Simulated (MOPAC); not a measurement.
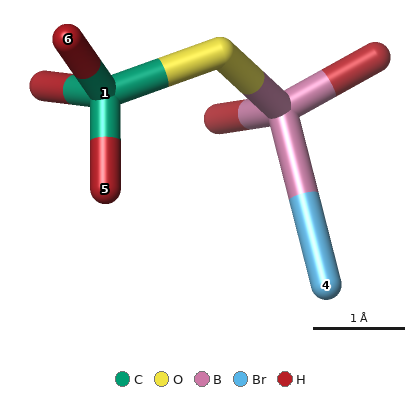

Fig. 1: The structure as given in the input (stick view, seen at a tilt; atoms are numbered from 1 in the order of the input). Bond lengths as drawn: B–Br 2.07 Å, B–H 1.20 to 1.22 Å, B–O 1.45 Å, C–H 1.10 Å and C–O 1.38 Å.

# CH5BBrO (charge −1): property calculation

- system: CH5BBrO, charge −1
- method: PM7-, closed shell, COSMO solvent (MOPAC 23.2.5)

The geometry comes from this level: GFN2-xTB.

Log:
```
MOPAC v23.2.5
PM7- CALCULATION RESULTS

 *  PM7        - The PM7 Hamiltonian to be used
 *  GEO-OK     - OVERRIDE INTERATOMIC DISTANCE AND OTHER SAFETY CHECKS
 *
 *
 *
 *                 CHARGE ON SYSTEM = -1
 *
 *
 *
 *  EPS=10     - USE COSMO IMPLICIT SOLVATION MODEL
 *  NSPA=   12
 *  1SCF       - DO 1 SCF AND THEN STOP
 *  THREADS=1  - MULTI-THREADING NOT USED
 *  AUX        - OUTPUT AUXILIARY INFORMATION
 *  VECTORS    - FINAL EIGENVECTORS TO BE PRINTED
 *  DISP       - PRINT DISPERSION AND HYDROGEN BOND ENERGIES
 *  BONDS      - FINAL BOND-ORDER MATRIX TO BE PRINTED
CHARGE=-1 VECTORS DISP NSPA=12 GEO-OK BONDS EPS=10 1SCF PM7- AUX(PRECISION=9) THREADS=1
 CH5BBrO

   ATOM   CHEMICAL          X               Y               Z
  NUMBER   SYMBOL      (ANGSTROMS)     (ANGSTROMS)     (ANGSTROMS)

     1       C          0.40051000  *   1.09923000  *  -0.36771000  *
     2       O         -0.43204000  *   0.49239000  *   0.55059000  *
     3       B         -0.37331000  *  -0.95543000  *   0.61667000  *
     4      Br         -1.20164000  *  -1.75377000  *  -1.10285000  *
     5       H          0.14583000  *   0.82033000  *  -1.40365000  *
     6       H          0.29812000  *   2.18808000  *  -0.27028000  *
     7       H          1.45960000  *   0.83114000  *  -0.20480000  *
     8       H          0.76344000  *  -1.39500000  *   0.65171000  *
     9       H         -1.06050000  *  -1.32699000  *   1.53032000  *

          CARTESIAN COORDINATES

    NO.       ATOM           X           Y           Z

     1         C          0.4005      1.0992     -0.3677
     2         O         -0.4320      0.4924      0.5506
     3         B         -0.3733     -0.9554      0.6167
     4        Br         -1.2016     -1.7538     -1.1029
     5         H          0.1458      0.8203     -1.4037
     6         H          0.2981      2.1881     -0.2703
     7         H          1.4596      0.8311     -0.2048
     8         H          0.7634     -1.3950      0.6517
     9         H         -1.0605     -1.3270      1.5303

           Empirical Formula: C H5 O B Br  =     9 atoms

      MOLECULAR POINT GROUP   :   C1

      RHF CALCULATION, NO. OF DOUBLY OCCUPIED LEVELS = 13

 -------------------------------------------------------------------------------
 CHARGE=-1 VECTORS DISP NSPA=12 GEO-OK BONDS EPS=10 1SCF PM7- AUX(PRECISION=9) THREADS=1
 CH5BBrO

     1SCF WAS SPECIFIED, SO BFGS WAS NOT USED
     SCF FIELD WAS ACHIEVED

                              PM7- CALCULATION

          FINAL HEAT OF FORMATION =       -197.07582 KCAL/MOL =    -824.56525 KJ/MOL

          TOTAL ENERGY            =     -17779.52758 KCAL/MOL = ELECTRONIC ENERGY + CORE-CORE REPULSION + SOLVATION ENERGY
          ENERGY OF ATOMS         =      17582.45176 KCAL/MOL
                              SUM =       -197.07582 KCAL/MOL
          DISPERSION ENERGY       =          0.00000 KCAL/MOL
                              SUM =       -197.07582 KCAL/MOL = FINAL HEAT OF FORMATION

          VAN DER WAALS AREA      =        114.75 SQUARE ANGSTROMS

          TOTAL ENERGY            =       -770.99329 EV
          ELECTRONIC ENERGY       =       -834.53915 EV
          CORE-CORE REPULSION     =         63.54587 EV

          DIELECTRIC ENERGY       =         -2.55685 EV
          COSMO AREA              =        114.75 SQUARE ANGSTROMS
          COSMO VOLUME            =        102.11 CUBIC ANGSTROMS

          IONIZATION POTENTIAL    =          9.095627 EV
          HOMO LUMO ENERGIES (EV) =         -9.096  1.299
          NO. OF FILLED LEVELS    =         13
          MOLECULAR WEIGHT        =        123.7639         POINT GROUP:  C1

          MOLECULAR DIMENSIONS (Angstroms)

            Atom       Atom       Distance
            H     6   Br     4     4.29891
            H     5    H     9     3.36989
            H     8   Br     4     1.86331

          SCF CALCULATIONS        =          2

          WALL-CLOCK TIME         =      0.016 SECONDS
          COMPUTATION TIME        =      0.020 SECONDS

   ATOM   CHEMICAL          X               Y               Z
  NUMBER   SYMBOL      (ANGSTROMS)     (ANGSTROMS)     (ANGSTROMS)

     1       C          0.40051000  *   1.09923000  *  -0.36771000  *
     2       O         -0.43204000  *   0.49239000  *   0.55059000  *
     3       B         -0.37331000  *  -0.95543000  *   0.61667000  *
     4      Br         -1.20164000  *  -1.75377000  *  -1.10285000  *
     5       H          0.14583000  *   0.82033000  *  -1.40365000  *
     6       H          0.29812000  *   2.18808000  *  -0.27028000  *
     7       H          1.45960000  *   0.83114000  *  -0.20480000  *
     8       H          0.76344000  *  -1.39500000  *   0.65171000  *
     9       H         -1.06050000  *  -1.32699000  *   1.53032000  *

                             CARTESIAN COORDINATES

   1    C        0.400510000     1.099230000    -0.367710000
   2    O       -0.432040000     0.492390000     0.550590000
   3    B       -0.373310000    -0.955430000     0.616670000
   4   Br       -1.201640000    -1.753770000    -1.102850000
   5    H        0.145830000     0.820330000    -1.403650000
   6    H        0.298120000     2.188080000    -0.270280000
   7    H        1.459600000     0.831140000    -0.204800000
   8    H        0.763440000    -1.395000000     0.651710000
   9    H       -1.060500000    -1.326990000     1.530320000

           Empirical Formula: C H5 O B Br  =     9 atoms

      MOLECULAR POINT GROUP   :   C1

                EIGENVECTORS

   Root No.       5         6         7         8         9        10        11        12

                 5 A       6 A       7 A       8 A       9 A      10 A      11 A      12 A

               -14.852   -14.649   -13.703   -11.506   -11.181   -10.614    -9.707    -9.378

  S   C    1   -0.0436    0.0261   -0.0037   -0.0453    0.0252   -0.0369   -0.0177    0.0254
  Px  C    1    0.1616    0.3445   -0.3288   -0.1974   -0.0741    0.2669    0.0051    0.0233
  Py  C    1   -0.3517    0.3938    0.1701    0.2481   -0.3209   -0.1239   -0.0498   -0.0158
  Pz  C    1    0.3855    0.2881    0.0863   -0.1881   -0.2732   -0.0913   -0.0078    0.1542
  S   O    2   -0.1541    0.1318   -0.0265    0.0270    0.0952    0.2034    0.0250   -0.0654
  Px  O    2    0.5622    0.0459   -0.0321    0.0854    0.0641   -0.4329    0.0381   -0.1125
  Py  O    2    0.0409    0.1161    0.2058   -0.1195    0.3029    0.3451    0.2150   -0.0826
  Pz  O    2   -0.1003    0.5384   -0.1468    0.2172    0.2480    0.1400    0.1979   -0.2918
  S   B    3    0.0729    0.0331    0.3510    0.0280   -0.0295   -0.0601    0.0299    0.0393
  Px  B    3    0.3243   -0.0235   -0.0088    0.5506    0.0279    0.0911   -0.0024   -0.2283
  Py  B    3   -0.1209   -0.0281   -0.3813    0.0820   -0.1829   -0.2248   -0.0877    0.0252
  Pz  B    3   -0.0481    0.2512    0.1188   -0.0595    0.4322   -0.2571    0.0289    0.2254
  S  Br    4   -0.0041    0.0586   -0.0984    0.0420    0.0623   -0.0485   -0.0064    0.0154
  Px Br    4    0.0911   -0.0840    0.1473    0.2801   -0.1908    0.4882   -0.0276    0.5805
  Py Br    4   -0.0446   -0.1298    0.0209   -0.0854   -0.3139   -0.0591    0.9054   -0.0630
  Pz Br    4    0.0134   -0.0401    0.3670   -0.3493   -0.2528    0.1935   -0.2574   -0.5642
  x2 Br    4    0.0061    0.0037    0.0031    0.0043    0.0005    0.0030    0.0008   -0.0017
  xz Br    4    0.0068   -0.0019    0.0092    0.0054   -0.0033    0.0043    0.0003   -0.0024
  z2 Br    4   -0.0007    0.0052    0.0125   -0.0080    0.0012   -0.0013    0.0008    0.0031
  yz Br    4   -0.0018   -0.0029    0.0028   -0.0034   -0.0068   -0.0013    0.0004    0.0017
  xy Br    4    0.0015   -0.0056   -0.0000    0.0022   -0.0016    0.0008    0.0006   -0.0016
  S   H    5   -0.2342   -0.2909   -0.0352    0.1134    0.3094    0.0345    0.0540   -0.1215
  S   H    6   -0.2514    0.2808    0.1514    0.1778   -0.2735   -0.1688   -0.0610    0.0186
  S   H    7    0.1791    0.2059   -0.2360   -0.2454   -0.0122    0.2353    0.0067    0.0660
  S   H    8    0.2406    0.0216    0.3306    0.3260    0.0497    0.0915    0.0506   -0.1109
  S   H    9   -0.0465    0.1375    0.3888   -0.2403    0.2279   -0.1806    0.0641    0.2637

   Root No.      13        14        15        16        17        18        19        20

                13 A      14 A      15 A      16 A      17 A      18 A      19 A      20 A

                -9.096     1.299     2.828     4.210     5.099     6.240     6.278     6.951

  S   C    1    0.0155    0.0349    0.1095   -0.0608    0.1782   -0.0141   -0.0281    0.6259
  Px  C    1   -0.1327   -0.0589   -0.2108    0.1066   -0.3381   -0.5420    0.0344    0.1095
  Py  C    1   -0.0226   -0.0442   -0.1351    0.0938   -0.3535    0.1943   -0.5213    0.0775
  Pz  C    1   -0.0896    0.0576    0.2255   -0.1135    0.3880   -0.3115   -0.3888   -0.1566
  S   O    2   -0.0331   -0.0960   -0.2650    0.0198   -0.1004   -0.0035    0.0082   -0.0083
  Px  O    2    0.5077   -0.1560   -0.1811    0.0206   -0.3092    0.0651    0.0236   -0.0640
  Py  O    2   -0.0056    0.0839    0.2940    0.1323   -0.2918   -0.0366    0.0900   -0.0172
  Pz  O    2    0.3971   -0.0986    0.2390   -0.0694    0.3239    0.0566    0.0269    0.0698
  S   B    3   -0.0611   -0.1498    0.1508   -0.0037    0.0989    0.0284   -0.0679    0.1224
  Px  B    3   -0.2927    0.3205   -0.1549    0.5117    0.2143   -0.0025   -0.0286    0.0192
  Py  B    3    0.0749    0.4051    0.6131    0.1329   -0.2904   -0.0314    0.0574   -0.0360
  Pz  B    3   -0.0599    0.6377   -0.2813   -0.2965   -0.0215   -0.0112   -0.0158    0.0093
  S  Br    4   -0.0153    0.1389   -0.0287    0.0005   -0.0105   -0.0026    0.0052   -0.0038
  Px Br    4    0.4773    0.1832   -0.0343   -0.0182   -0.0240   -0.0002    0.0081   -0.0030
  Py Br    4    0.0032    0.1605   -0.0993   -0.0066   -0.0044    0.0044    0.0088    0.0045
  Pz Br    4    0.2683    0.3811   -0.0637    0.0133   -0.0251   -0.0109    0.0073   -0.0194
  x2 Br    4   -0.0019   -0.0012   -0.0024    0.0003   -0.0004    0.0006    0.0008    0.0009
  xz Br    4   -0.0036   -0.0077    0.0011    0.0001    0.0020    0.0007   -0.0001    0.0014
  z2 Br    4    0.0012   -0.0082   -0.0010   -0.0008    0.0005    0.0009   -0.0001    0.0018
  yz Br    4   -0.0003   -0.0058    0.0074   -0.0001    0.0001    0.0008    0.0007    0.0016
  xy Br    4    0.0000   -0.0029    0.0035    0.0019    0.0013   -0.0008   -0.0006   -0.0012
  S   H    5    0.1574   -0.0264    0.0263   -0.0175    0.0368   -0.3657   -0.4694   -0.4488
  S   H    6   -0.0079   -0.0309   -0.0782   -0.0318    0.1474   -0.2054    0.5679   -0.4032
  S   H    7   -0.1635    0.0347    0.0156   -0.0082    0.0293    0.6187   -0.0798   -0.4065
  S   H    8   -0.3267   -0.0806    0.2806   -0.4544   -0.3379   -0.0365    0.0678   -0.0658
  S   H    9    0.0086   -0.1020    0.1560    0.6035   -0.0525   -0.0185    0.0511   -0.0755

              NET ATOMIC CHARGES AND DIPOLE CONTRIBUTIONS

  ATOM NO.   TYPE          CHARGE      No. of ELECS.   s-Pop       p-Pop       d-Pop
    1          C          -0.155963        4.1560     1.06805     3.08791
    2          O          -0.540120        6.5401     1.81330     4.72682
    3          B          -0.323052        3.3231     0.66649     2.65656
    4         Br          -0.493249        7.4932     1.95718     5.53401     0.00206
    5          H           0.118811        0.8812     0.88119
    6          H           0.127199        0.8728     0.87280
    7          H           0.115133        0.8849     0.88487
    8          H           0.069568        0.9304     0.93043
    9          H           0.081673        0.9183     0.91833
 DIPOLE           X         Y         Z       TOTAL
 POINT-CHG.     1.257    -0.163    -2.737     3.016
 HYBRID        -0.239     0.287    -0.370     0.526
 SUM            1.018     0.125    -3.107     3.272

          ATOMIC ORBITAL ELECTRON POPULATIONS

     Atom    s        px        py        pz      x^2-y^2     xz        z^2       yz        xy
    1  C   1.06805   1.02356   1.06093   1.00342
    2  O   1.81330   1.67132   1.44066   1.61484
    3  B   0.66649   1.12732   0.69274   0.83651
    4 Br   1.95718   1.92534   1.92382   1.68485   0.00022   0.00055   0.00066   0.00040   0.00023
    5  H   0.88119
    6  H   0.87280
    7  H   0.88487
    8  H   0.93043
    9  H   0.91833

          BONDING CONTRIBUTION OF EACH M.O.

  1.2657  0.2410  1.6044  1.7979  1.4838  1.4313  1.8307  1.4635  1.5414  1.0238
  0.1365  0.5340  0.7949 -1.7086 -1.8818 -2.0496 -1.9158 -2.0021 -1.9890 -1.9608
 -1.6351 -0.0015 -0.0019 -0.0019 -0.0002 -0.0005

            (VALENCIES)   BOND ORDERS

     1  C     (3.899)     7  H 0.972     5  H 0.972     6  H 0.970     2  O 0.962     9  H 0.011

     2  O     (1.964)     1  C 0.962     3  B 0.916     4 Br 0.038     8  H 0.015     7  H 0.012     5  H 0.011

     3  B     (3.569)     8  H 0.955     9  H 0.951     2  O 0.916     4 Br 0.723     6  H 0.012

     4 Br     (0.773)     3  B 0.723     2  O 0.038

     5  H     (0.986)     1  C 0.972     2  O 0.011

     6  H     (0.984)     1  C 0.970     3  B 0.012

     7  H     (0.987)     1  C 0.972     2  O 0.012

     8  H     (0.995)     3  B 0.955     9  H 0.020     2  O 0.015

     9  H     (0.993)     3  B 0.951     8  H 0.020     1  C 0.011

 *                    *
 * JOB ENDED NORMALLY *
 *                    *

 TOTAL JOB TIME:             0.03 SECONDS

 == MOPAC DONE ==
```

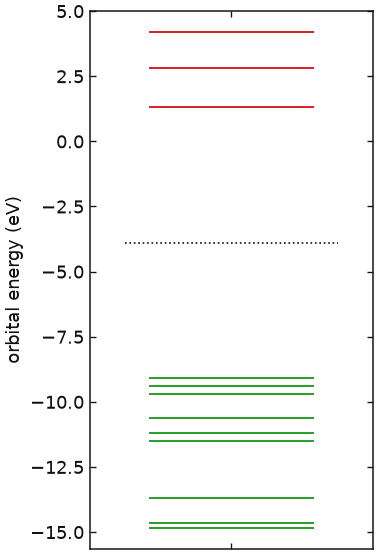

Fig. 2: Orbital energies near the frontier; the dotted line parts filled from empty levels, and levels within 0.02 eV of each other stand side by side. Highest filled −9.10 eV, lowest empty 1.30 eV, 10.40 eV apart.

This output came from the following input.

Input (job.mop):
```
CHARGE=-1 VECTORS DISP NSPA=12 GEO-OK BONDS EPS=10 1SCF PM7- AUX(PRECISION=9) THREADS=1
CH5BBrO

C      0.400510     1.099230    -0.367710
O     -0.432040     0.492390     0.550590
B     -0.373310    -0.955430     0.616670
Br    -1.201640    -1.753770    -1.102850
H      0.145830     0.820330    -1.403650
H      0.298120     2.188080    -0.270280
H      1.459600     0.831140    -0.204800
H      0.763440    -1.395000     0.651710
H     -1.060500    -1.326990     1.530320
```

Command:
```bash
mopac job.mop
```

Summary:

| quantity | value |
| --- | --- |
| outcome | converged |
| total energy | −28.333481 hartree |
| dispersion energy | 0.000000 hartree |
| heat of formation | −197.08 kcal/mol |
| basis functions | 26 |
| HOMO | −9.10 eV |
| LUMO | 1.30 eV |
| hardware | 1 thread of Arm Neoverse N1, 54 GiB of memory available, shared host |
| peak memory | 0.12 GiB |

Remarks:

Settings chosen away from the usual ones: eps; keyword; nspa. MOPAC's energies along a path are heats of formation.
